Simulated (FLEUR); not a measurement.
# 1 ML Fe on W(001), 2 substrate layers: cost and accuracy of the functional

How far do the magnetic results of 1 ML Fe on W(001), 2 substrate layers hang on the functional?

Method: several functionals; all-electron FLAPW film, Dirac cores, scalar-relativistic bands, in FLEUR MaX-R8.1.

**1. Set-up**

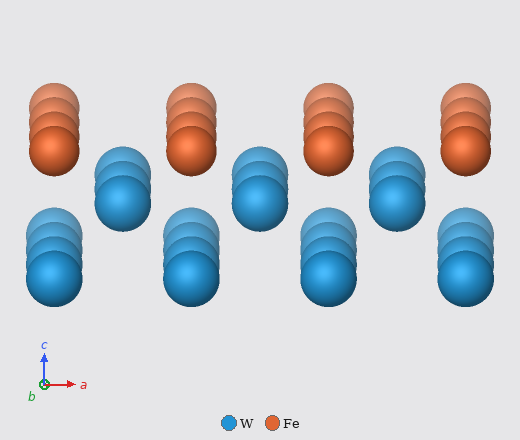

The cell as given, nearly edge on (tungsten blue, iron orange). 3×3×1 cells are drawn. Some periodic images of atoms are drawn too.

The cell holds 3 atoms: 2 W and 1 Fe. Its edges and angles: a = 3.165 Å, b = 3.165 Å, c = 16.965 Å, α = 90.0°, β = 90.0°, γ = 90.0°. Pseudomorphic film on a typed substrate lattice, hard-sphere layer spacings, unrelaxed. Vacuum lies along c.

As a file:

```xyz
3
Lattice="3.1647 0.0000 0.0000 0.0000 3.1647 0.0000 0.0000 0.0000 16.9648" Properties=species:S:1:pos:R:3
W     0.0000    0.0000    7.0000
W     1.5823    1.5823    8.5823
Fe    0.0000    0.0000    9.9648
```

**2. Set 1 (LDA (VWN)), start ferro +**

Each set takes another functional on the same cell and mesh.

inpgen writes inp.xml from crystal.txt; cutoffs, mixing, functional, smearing and local orbitals are then set in the file. The k list default-1 (kpts.xml, not shown) is a Γ-centred 8×8×1 mesh; where the ranks do not divide the number of points, some are split in two of half the weight.

File inp.xml:

```
<?xml version="1.0" encoding="UTF-8" standalone="no"?>
<fleurInput fleurInputVersion="0.39">
   <comment>
      FeW2
   </comment>
   <calculationSetup>
      <cutoffs Kmax="3.6" Gmax="10.8" GmaxXC="10.8" numbands="0"/>
      <scfLoop itmax="120" minDistance="0.00002" maxIterBroyd="15" imix="Anderson" alpha="0.03" precondParam="0.0" spinf="2.0" sdNocoIR="T"/>
      <coreElectrons ctail="T" frcor="F" kcrel="0" coretail_lmax="0"/>
      <xcFunctional name="vwn" relativisticCorrections="F"/>
      <magnetism jspins="2"/>
      <soc l_soc="F" theta="0.0" phi="0.0" spav="F"/>
      <expertModes spex="0" secvar="F"/>
      <geometryOptimization l_f="F" forcealpha="1.0" forcemix="BFGS" epsdisp="0.00001" epsforce="0.00001"/>
      <ldaU l_linMix="F" mixParam="0.05" spinf="1.0"/>
   </calculationSetup>
   <cell>
      <bzIntegration valenceElectrons="44.0" mode="hist" fermiSmearingEnergy="0.00183747">
         <kPointListSelection listName="default-1"/>
         <xi:include xmlns:xi="http://www.w3.org/2001/XInclude" href="kpts.xml"> </xi:include>
      </bzIntegration>
      <xi:include xmlns:xi="http://www.w3.org/2001/XInclude" href="sym.xml"> </xi:include>
      <filmLattice scale="1.0" dVac="11.12" dTilda="13.62">
         <bravaisMatrixFilm>
            <row-1>    5.9803973692603734     0.0000000000000000</row-1>
            <row-2>    0.0000000000000000     5.9803973692603734</row-2>
         </bravaisMatrixFilm>
         <vacuumEnergyParameters vacuum="1" spinUp="-.25" spinDown="-.25"/>
         <vacuumEnergyParameters vacuum="2" spinUp="-.25" spinDown="-.25"/>
      </filmLattice>
   </cell>
   <atomSpecies>
      <species name="Tungsten (W)" element="W" atomicNumber="74">
         <mtSphere radius="2.36" gridPoints="781" logIncrement="0.017"/>
         <atomicCutoffs lmax="8" lnonsphr="6"/>
         <electronConfig flipSpins="F">
            <coreConfig>(1s1/2) (2s1/2) (2p1/2) (2p3/2) (3s1/2) (3p1/2) (3p3/2) (4s1/2) (3d3/2) (3d5/2) (4p1/2) (4p3/2) (4d3/2) (4d5/2) (4f5/2) (4f7/2)</coreConfig>
            <valenceConfig>(5s1/2) (5p1/2) (5p3/2) (6s1/2) (5d3/2) (5d5/2)</valenceConfig>
            <stateOccupation state="(5d3/2)" spinUp="0.800000" spinDown="0.800000"/>
            <stateOccupation state="(5d5/2)" spinUp="1.200000" spinDown="1.200000"/>
         </electronConfig>
         <energyParameters s="6" p="6" d="5" f="5"/>
         <lo type="SCLO" l="0" n="5" eDeriv="0"/>
         <lo type="SCLO" l="1" n="5" eDeriv="0"/>
      </species>
      <species name="Iron (Fe) 2.800" element="Fe" atomicNumber="26">
         <mtSphere radius="2.36" gridPoints="781" logIncrement="0.016"/>
         <atomicCutoffs lmax="8" lnonsphr="6"/>
         <electronConfig flipSpins="F">
            <coreConfig>(1s1/2) (2s1/2) (2p1/2) (2p3/2)</coreConfig>
            <valenceConfig>(3s1/2) (3p1/2) (3p3/2) (4s1/2) (3d3/2) (3d5/2)</valenceConfig>
            <stateOccupation state="(3d3/2)" spinUp="1.4" spinDown="1.0"/>
            <stateOccupation state="(3d5/2)" spinUp="3.0" spinDown="0.6"/>
         </electronConfig>
         <energyParameters s="4" p="4" d="3" f="4"/>
         <lo type="SCLO" l="0" n="3" eDeriv="0"/>
         <lo type="SCLO" l="1" n="3" eDeriv="0"/>
      </species>
   </atomSpecies>
   <atomGroups>
      <atomGroup species="Tungsten (W)">
         <filmPos label="                   1">.0000000000 .0000000000 -2.8012962318</filmPos>
         <force calculate="T" relaxXYZ="TTT"/>
      </atomGroup>
      <atomGroup species="Tungsten (W)">
         <filmPos label="                   2">1.000/2.000 1.000/2.000 .1888903342</filmPos>
         <force calculate="T" relaxXYZ="TTT"/>
      </atomGroup>
      <atomGroup species="Iron (Fe) 2.800">
         <filmPos label="                   3">.0000000000 .0000000000 2.8012962318</filmPos>
         <force calculate="T" relaxXYZ="TTT"/>
      </atomGroup>
   </atomGroups>
   <output dos="F" band="F" slice="F">
      <bandDOS minEnergy="-.5*Htr" maxEnergy="0.5*Htr" sigma="0.015" storeEVData="T"/>
      <plotting iplot="0" polar="F">
         <plot TwoD="T" vec1="  1.0  0.0  0.0" vec2="  0.0  1.0  0.0" vec3="  0.0  0.0  1.0" zero="  0.0  0.0 -0.5" file="plot"/>
      </plotting>
      <moessbauerParams electricFieldGradient="F" isomerShift="F" coreHyperfine="F" valenceHyperfine="F"/>
   </output>
</fleurInput>
```

File crystal.txt:

```
FeW2
&input film=T cartesian=F /
3.16469000000  0.00000000000  0.00000000000
0.00000000000  3.16469000000  0.00000000000
0.00000000000  0.00000000000  1.00000000000
1.8897261246
1.0 1.0 1.0

3
74 0.00000000000  0.00000000000  -2.80129623184
74 0.50000000000  0.50000000000  0.18889033415
26 0.00000000000  0.00000000000  2.80129623184 : 2.800

&kpt div1=8 div2=8 div3=1 gamma=T /
```

Started as:

```bash
$ OMP_NUM_THREADS=1 inpgen -f crystal.txt > inpgen.log  # inp.xml is then edited as shown
$ OMP_NUM_THREADS=1 mpirun -n 4 fleur_MPI > fleur.log
```

Output:

```text
Welcome to FLEUR        (www.flapw.de)
      MaX-Release 8.1          (www.max-centre.eu)

 ========== k-point set info ==========
 Selected k-point list: default-1
 k-point list type: mesh
 0 x 0 x 0
 Number of k points: 16

 ------------Calculation Setup---------------------------
 Number of MPI-tasks      :            4
 Number of PE/node        :            4
 Number of OMP-threads    :            1
 k-points in parallel     :            4
 pe's per k-point         :            1
 No of k-point loops      :            4
 Eigenvalue solver        :       lapack
 Number of basis functions:          415
 Approximate size of matrices (H+S) per k-point:         0.005 GB
 --------------------------------------------------------
 Iteration:     1   Distance:      14.86538227 me/bohr^3
 Iteration:     2   Distance:      13.72352559 me/bohr^3
 Iteration:     3   Distance:      12.83642321 me/bohr^3
 Iteration:     4   Distance:      11.98508655 me/bohr^3
 Iteration:     5   Distance:       9.64441215 me/bohr^3
 Iteration:     6   Distance:       7.76970428 me/bohr^3
 Iteration:     7   Distance:       7.34761671 me/bohr^3
 Iteration:     8   Distance:       4.28850963 me/bohr^3
 Iteration:     9   Distance:       3.57263832 me/bohr^3
 Iteration:    10   Distance:       1.91502072 me/bohr^3
[... 28 iterations left out ...]
 Iteration:    39   Distance:       0.00017788 me/bohr^3
 Iteration:    40   Distance:       0.00013169 me/bohr^3
 Iteration:    41   Distance:       0.00008021 me/bohr^3
 Iteration:    42   Distance:       0.00003570 me/bohr^3
 Iteration:    43   Distance:       0.00002987 me/bohr^3
 Iteration:    44   Distance:       0.00002775 me/bohr^3
 Iteration:    45   Distance:       0.00003709 me/bohr^3
 Iteration:    46   Distance:       0.00003721 me/bohr^3
 Iteration:    47   Distance:       0.00002369 me/bohr^3
 Iteration:    48   Distance:       0.00001075 me/bohr^3

 ********************************************************************
 Run finished successfully
 Stop message:
   all done
 ********************************************************************

--- out.xml (last complete iteration) ---
<iteration numberForCurrentRun="   48" overallNumber="   48">
         [... left out ...]
         <bandgap value="0.0185630465" units="eV"/>
         <sumValenceSingleParticleEnergies value="-54.5812920361" units="Htr"/>
         <FermiEnergy value="-0.1622317571" units="Htr"/>
         <valenceDensity>
            <mtCharges spin="1">
               <mtCharge atomType="1" total="5.8512782" s="1.1659613" p="3.0147854" d="1.6587655" f="0.0098936"/>
               <mtCharge atomType="2" total="5.6472917" s="1.1620729" p="3.0605156" d="1.4027816" f="0.0181462"/>
               <mtCharge atomType="3" total="8.6326753" s="1.2221782" p="3.1336191" d="4.2672167" f="0.0075618"/>
            </mtCharges>
            <mtCharges spin="2">
               <mtCharge atomType="1" total="5.5544937" s="1.1563223" p="3.0127481" d="1.3737818" f="0.0097621"/>
               <mtCharge atomType="2" total="5.8123233" s="1.1685759" p="3.0638617" d="1.5614740" f="0.0155828"/>
               <mtCharge atomType="3" total="6.2260735" s="1.1875689" p="3.1207870" d="1.9066022" f="0.0088562"/>
            </mtCharges>
            <spinDependentCharge spin="1" total="23.3543530" interstitial="3.0428447" mtSpheres="20.1312452" vacuum1="0.0724989" vacuum2="0.1077643"/>
            <spinDependentCharge spin="2" total="20.6456472" interstitial="2.9255370" mtSpheres="17.5928906" vacuum1="0.0316919" vacuum2="0.0955278"/>
            <totalCharge value="44.0000002550"/>
         </valenceDensity>
         [... left out ...]
         <magneticMomentsInMTSpheres units="muBohr">
            <globalMagMoment atomType="1" vec="0.00000   0.00000   0.29671"/>
            <localMagMoment atomType="1" vec="0.00000   0.00000   0.29671"/>
            <globalMagMoment atomType="2" vec="0.00000   0.00000  -0.16499"/>
            <localMagMoment atomType="2" vec="0.00000   0.00000  -0.16499"/>
            <globalMagMoment atomType="3" vec="0.00000   0.00000   2.40660"/>
            <localMagMoment atomType="3" vec="0.00000   0.00000   2.40660"/>
         </magneticMomentsInMTSpheres>
         [... left out ...]
         <totalEnergy value="   -33583.9137383523" units="Htr">
            <sumOfEigenvalues value="   -20612.2574690169">
               <coreElectrons value="-20557.6761769808"/>
               <valenceElectrons value="-54.5812920361"/>
            </sumOfEigenvalues>
            <densityCoulombPotentialIntegral value="-57391.0375616571"/>
            <densityEffectivePotentialIntegral value="-58300.4789889551"/>
            <chargeDenXCDenIntegral value="-685.3025238228"/>
            <FockExchangeEnergyValence value="0.0000000000"/>
            <FockExchangeEnergyCore value="0.0000000000"/>
         [... left out ...]
            <tkbTimesEntropy value="0.0015544665"/>
            <freeEnergy value="-33583.9152928188"/>
            <extrapolationTo0K value="-33583.9145155856"/>
         </totalEnergy>
         <densityConvergence units="me/bohr^3">
            <chargeDensity spin="1" distance="0.0000033124"/>
            <chargeDensity spin="2" distance="0.0000097011"/>
            <overallChargeDensity distance="0.0000107521"/>
            <spinDensity distance="0.0000097242"/>
         </densityConvergence>
      </iteration>
```

Run time: 58 s. Hardware: 4 MPI ranks of Arm Neoverse V2, shared host; peak memory 0.3 GiB.

Spin moment in the muffin-tin sphere by atom:

```tsv
atom	spin moment in the muffin-tin sphere (μB)
W1	0.30
W2	-0.17
Fe3	2.41
```

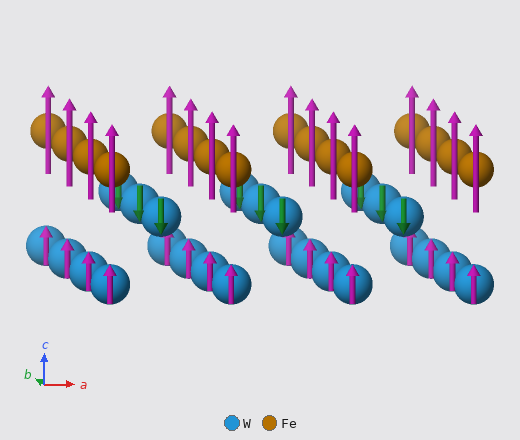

Spin moment in the muffin-tin sphere as arrows, the longest 2.41 μB. Up and down stand for the sign. Arrows give size and sign along the axis of quantisation, drawn up and down the page. Each arrow also spans its atom, so small moments look longer than they are. The two directions have two colours. 3×3×1 cells are drawn. Some periodic images of atoms are drawn too.

This step gave:

```
free energy                                                       : -913864.8907 eV
program's band gap on this mesh (in a metal only a level spacing) : 0.01856 eV
magnetization                                                     : 2.709 μB
final state                                                       : ferromagnetic, with opposed induced moments
```

After 48 cycles the largest moment stands at 2.41 μB.

**3. Set 1 (LDA (VWN)), start antiferro q=(1/2,1/2,0) +-**

The second start gives the energy difference between the two end states, the quantity that is followed from set to set. Its q is in fractions of the primitive cell's reciprocal vectors.

The k list default-1 (kpts.xml, not shown) is a Γ-centred 4×8×1 mesh.

inp.xml, as its differences from that of step 2:

```diff
@@ -17,3 +17,3 @@
    <cell>
-      <bzIntegration valenceElectrons="44.0" mode="hist" fermiSmearingEnergy="0.00183747">
+      <bzIntegration valenceElectrons="88.0" mode="hist" fermiSmearingEnergy="0.00183747">
          <kPointListSelection listName="default-1"/>
@@ -24,4 +24,4 @@
          <bravaisMatrixFilm>
-            <row-1>    5.9803973692603734     0.0000000000000000</row-1>
-            <row-2>    0.0000000000000000     5.9803973692603734</row-2>
+            <row-1>   11.9607947385207467     0.0000000000000000</row-1>
+            <row-2>    5.9803973692603734     5.9803973692603734</row-2>
          </bravaisMatrixFilm>
@@ -58,2 +58,15 @@
       </species>
+      <species name="Iron (Fe) -2.800" element="Fe" atomicNumber="26">
+         <mtSphere radius="2.36" gridPoints="781" logIncrement="0.016"/>
+         <atomicCutoffs lmax="8" lnonsphr="6"/>
+         <electronConfig flipSpins="F">
+            <coreConfig>(1s1/2) (2s1/2) (2p1/2) (2p3/2)</coreConfig>
+            <valenceConfig>(3s1/2) (3p1/2) (3p3/2) (4s1/2) (3d3/2) (3d5/2)</valenceConfig>
+            <stateOccupation state="(3d3/2)" spinUp="1.0" spinDown="1.4"/>
+            <stateOccupation state="(3d5/2)" spinUp="0.6" spinDown="3.0"/>
+         </electronConfig>
+         <energyParameters s="4" p="4" d="3" f="4"/>
+         <lo type="SCLO" l="0" n="3" eDeriv="0"/>
+         <lo type="SCLO" l="1" n="3" eDeriv="0"/>
+      </species>
    </atomSpecies>
@@ -65,3 +78,8 @@
       <atomGroup species="Tungsten (W)">
-         <filmPos label="                   2">1.000/2.000 1.000/2.000 .1888903342</filmPos>
+         <filmPos label="                   2">1.000/2.000 .0000000000 -2.8012962318</filmPos>
+         <force calculate="T" relaxXYZ="TTT"/>
+      </atomGroup>
+      <atomGroup species="Tungsten (W)">
+         <filmPos label="                   3">.0000000000 1.000/2.000 .1888903342</filmPos>
+         <filmPos label="                   4">1.000/2.000 1.000/2.000 .1888903342</filmPos>
          <force calculate="T" relaxXYZ="TTT"/>
@@ -69,3 +87,7 @@
       <atomGroup species="Iron (Fe) 2.800">
-         <filmPos label="                   3">.0000000000 .0000000000 2.8012962318</filmPos>
+         <filmPos label="                   5">.0000000000 .0000000000 2.8012962318</filmPos>
+         <force calculate="T" relaxXYZ="TTT"/>
+      </atomGroup>
+      <atomGroup species="Iron (Fe) -2.800">
+         <filmPos label="                   6">1.000/2.000 .0000000000 2.8012962318</filmPos>
          <force calculate="T" relaxXYZ="TTT"/>
```

File crystal.txt:

```
FeW2
&input film=T cartesian=F /
6.32938000000  0.00000000000  0.00000000000
3.16469000000  3.16469000000  0.00000000000
0.00000000000  0.00000000000  1.00000000000
1.8897261246
1.0 1.0 1.0

6
74 0.00000000000  0.00000000000  -2.80129623184
74 0.50000000000  0.00000000000  -2.80129623184
74 0.00000000000  0.50000000000  0.18889033415
74 0.50000000000  0.50000000000  0.18889033415
26 0.00000000000  0.00000000000  2.80129623184 : 2.800
26 0.50000000000  0.00000000000  2.80129623184 : -2.800

&kpt div1=4 div2=8 div3=1 gamma=T /
```

Output:

```text
[banner, memory and clock lines left out]
Welcome to FLEUR        (www.flapw.de)
      MaX-Release 8.1          (www.max-centre.eu)

 ========== k-point set info ==========
 Selected k-point list: default-1
 k-point list type: mesh
 0 x 0 x 0
 Number of k points: 16

 [... set-up left out ...]
 Iteration:     1   Distance:      14.77200447 me/bohr^3
 Iteration:     2   Distance:      13.67223649 me/bohr^3
 Iteration:     3   Distance:      12.48340225 me/bohr^3
 Iteration:     4   Distance:      10.04128462 me/bohr^3
 Iteration:     5   Distance:       7.82333776 me/bohr^3
 Iteration:     6   Distance:       6.60491887 me/bohr^3
 Iteration:     7   Distance:       4.71990343 me/bohr^3
 Iteration:     8   Distance:       3.04636020 me/bohr^3
[... lines left out ...]
[... 21 iterations left out ...]
[... lines left out ...]
 Iteration:    36   Distance:       0.00019186 me/bohr^3
 Iteration:    37   Distance:       0.00006327 me/bohr^3
 Iteration:    38   Distance:       0.00006175 me/bohr^3
 Iteration:    39   Distance:       0.00005072 me/bohr^3
 Iteration:    40   Distance:       0.00003986 me/bohr^3
 Iteration:    41   Distance:       0.00000884 me/bohr^3

 ********************************************************************
 Run finished successfully
 Stop message:
   all done
 ********************************************************************

--- out.xml (last complete iteration) ---
<iteration numberForCurrentRun="   41" overallNumber="   41">
         [... left out ...]
         <bandgap value="0.0000000000" units="eV"/>
         <sumValenceSingleParticleEnergies value="-109.1501303111" units="Htr"/>
         <FermiEnergy value="-0.1651599925" units="Htr"/>
         [... left out ...]
         <magneticMomentsInMTSpheres units="muBohr">
            <globalMagMoment atomType="1" vec="0.00000   0.00000   0.38343"/>
            <globalMagMoment atomType="2" vec="0.00000   0.00000  -0.38343"/>
            <globalMagMoment atomType="3" vec="0.00000   0.00000   0.00000"/>
            <globalMagMoment atomType="4" vec="0.00000   0.00000   2.65228"/>
            <globalMagMoment atomType="5" vec="0.00000   0.00000  -2.65228"/>
         </magneticMomentsInMTSpheres>
         [... left out ...]
         <totalEnergy value="   -67167.8390188854" units="Htr">
            <sumOfEigenvalues value="   -41224.1175129178">
               <coreElectrons value="-41114.9673826067"/>
               <valenceElectrons value="-109.1501303111"/>
            </sumOfEigenvalues>
         [... left out ...]
            <freeEnergy value="-67167.8413458756"/>
            <extrapolationTo0K value="-67167.8401823805"/>
         </totalEnergy>
         <densityConvergence units="me/bohr^3">
            <chargeDensity spin="1" distance="0.0000054665"/>
            <chargeDensity spin="2" distance="0.0000054493"/>
            <overallChargeDensity distance="0.0000064104"/>
            <spinDensity distance="0.0000088353"/>
         </densityConvergence>
      </iteration>
```

Wall time 4.2 min (4 MPI ranks); peak memory 0.67 GiB.

Spin moment in the muffin-tin sphere by atom:

```tsv
atom	spin moment in the muffin-tin sphere (μB)
W1	0.38
W2	-0.38
W3	0.00
W4	0.00
Fe5	2.65
Fe6	-2.65
```

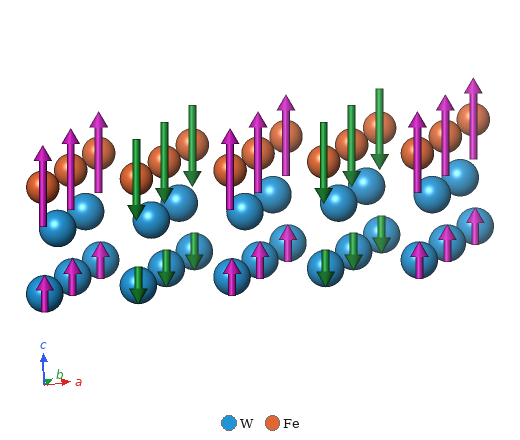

Spin moment in the muffin-tin sphere as arrows, the longest 2.65 μB. Up and down stand for the sign. Arrows give size and sign along the axis of quantisation, drawn up and down the page. Each arrow also spans its atom, so small moments look longer than they are. The two directions have two colours. 2×2×1 cells are drawn. Some periodic images of atoms are drawn too.

Read from the output:

```yaml
free_energy: -1827730.0742 eV
program_s_band_gap_on_this_mesh_in_a_metal_only_a_level_spacing: 0 eV
magnetization: 0 μB
final_state: antiferromagnetic
```

This start lies -146.4 meV a seeded atom from the first; its largest moment is 2.65 μB.

(Continued in part 2 of 5.)

[Logs and program files are shortened in this print: banners, set-up blocks, solver, clock and traceback lines can be left out without a mark of their own.]

[Logs are printed without paths, hosts, clocks, repeated set-up lines and the standing remarks that a program may print on its own settings, such as how far it seeks lower states.]

[Hosts, paths, dates, database ids (printed as entryN), source tags and the programs' standing remarks are cut or masked in the printed files.]

[Where a cell is said to come from a database of computed structures, the database is the Materials Project.]
